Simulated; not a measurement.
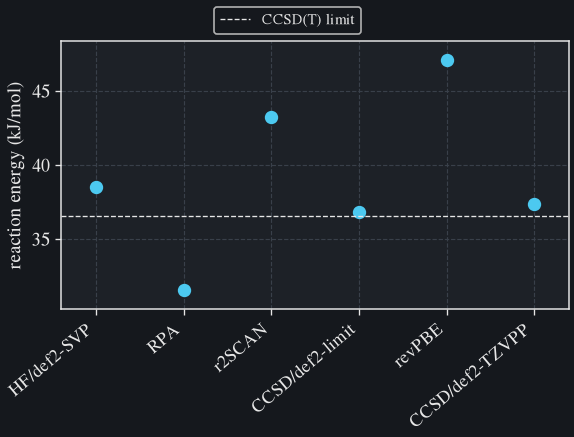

Electronic reaction energy of InH₃S ([SH][InH2]) + SiH₄O (O[SiH3]) → InSiH₅O ([SiH3][O][InH2]) + H₂S (S) (SMILES in brackets) at several levels (functionals in def2-TZVPP unless a basis is named), isolated molecules at PBE0-D4 triple-zeta geometries, minima by their frequencies, no zero-point or thermal terms. The line is frozen-core CCSD(T) at the basis limit (MP2 extrapolated from triple and quadruple zeta, plus CCSD(T) less MP2 in a smaller set). RPA holds a correlation term that converges slowly with the basis, so part of the distance to the limit is basis error. The distance of HF/def2-SVP and CCSD/def2-TZVPP to the limit includes basis error. Core potentials past Kr.

Which level comes closest to the line (CCSD(T) limit), and which misses most?

Answer. Closest CCSD/def2-limit (36.8 kJ/mol), against 36.5 kJ/mol; farthest revPBE (47.1 kJ/mol).

Give the values.

Answer.
| level | kJ/mol | less CCSD(T) limit |
| --- | --- | --- |
| HF/def2-SVP | 38.5 | 1.9 |
| RPA | 31.5 | −5.0 |
| r2SCAN | 43.3 | 6.7 |
| CCSD/def2-limit | 36.8 | 0.3 |
| revPBE | 47.1 | 10.5 |
| CCSD/def2-TZVPP | 37.3 | 0.8 |
| CCSD(T) limit | 36.5 | 0.0 |

Caveats: outer-core shells are correlated without core-valence functions, which makes the correlated values less sure; spin-orbit coupling is left out, and with In it can shift these values.
